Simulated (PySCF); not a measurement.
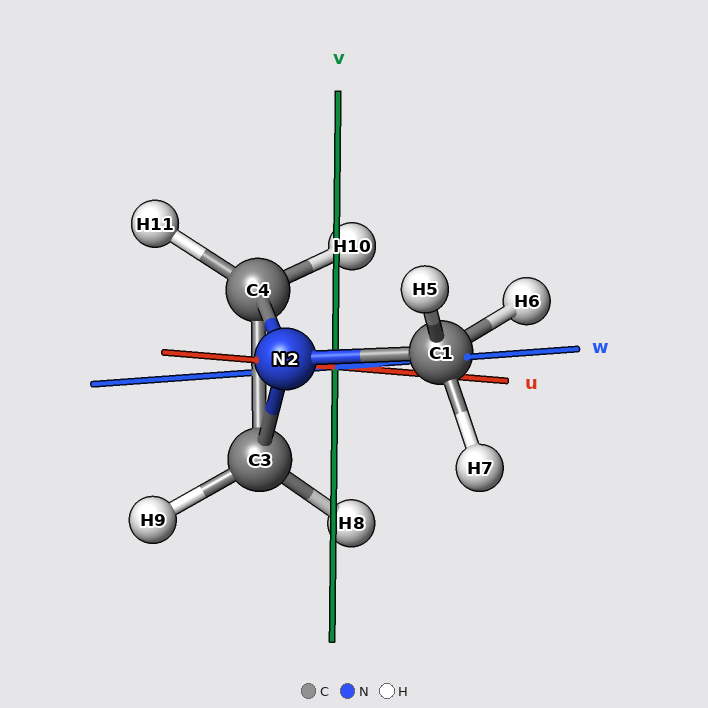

The lines u, v and w are the principal axes of the static dipole polarisability. Geometry: a frame of a GFN2-xTB molecular-dynamics simulation, not a minimum. Computed with PBE0/def2-SVPD (PySCF 2.14.0).

**Along which axis is the molecule most polarisable, and along which least?**

Most along w (close to the long direction C1···C4), least along u.

**Give the three principal values.**

u 39.0, v 43.2, w 47.2 bohr³; mean 43.1, anisotropy 7.2 bohr³.

Time and hardware: the TDDFT PBE0/def2-SVPD run behind this (11 atoms in its input) took 6.3 s of wall time on one thread of Arm Neoverse V2, with a peak memory of 0.56 GiB. The host was shared with other jobs.
